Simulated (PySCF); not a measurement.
```xyz
12
charge 0, multiplicity 1
Br   -2.5497    1.9113    0.1217
Si   -1.6080    0.0441    0.4414
N    -0.0675   -0.0994   -0.3920
C     1.1005   -0.7327   -0.1353
C     1.7384   -0.6549   -1.3585
N     0.8754   -0.2690   -2.3191
C    -0.2110    0.2177   -1.7330
H    -2.7616   -0.8383   -0.0017
H    -1.1200    0.1206    1.7832
H     1.5030   -1.0242    0.8585
H     2.7286   -0.8248   -1.3956
H    -0.9108    0.9185   -2.0756
```

Geometry: a frame of a GFN2-xTB molecular-dynamics simulation, not a minimum.

What structure does this define?

Formula C₃H₅BrN₂Si. SMILES: `Br[SiH2]n1ccnc1`. Independent rings (smallest set): 1 of 5 members, 1 of them aromatic. Among its groups: Si–H bond, Si–N bond. Coordination, clear cases only: 2 C trigonal planar; 1 N bent.

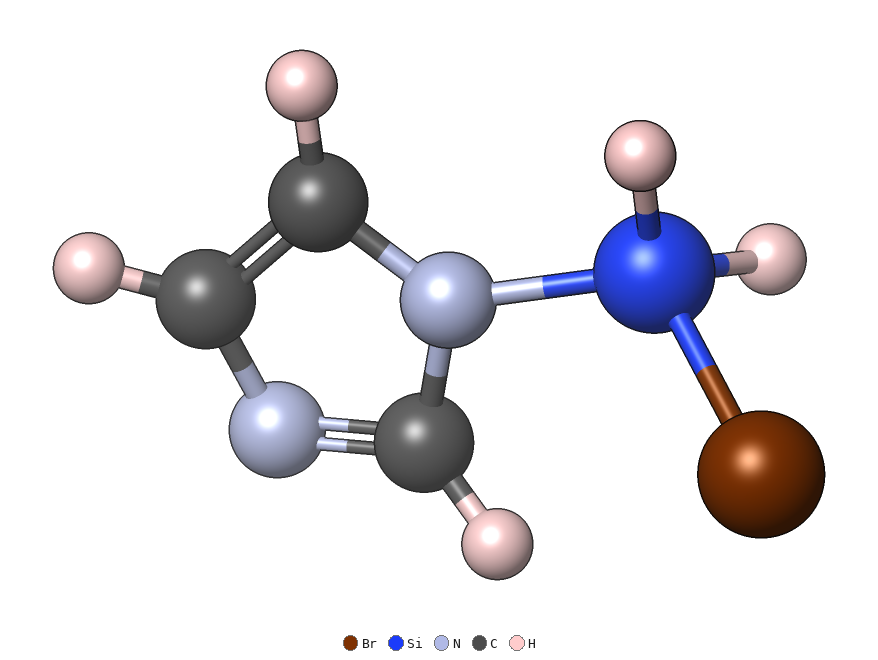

The PBE0/pcSseg-1 NMR shielding run behind this (12 atoms in its input) took 58 s of wall time on one thread (processor not recorded).
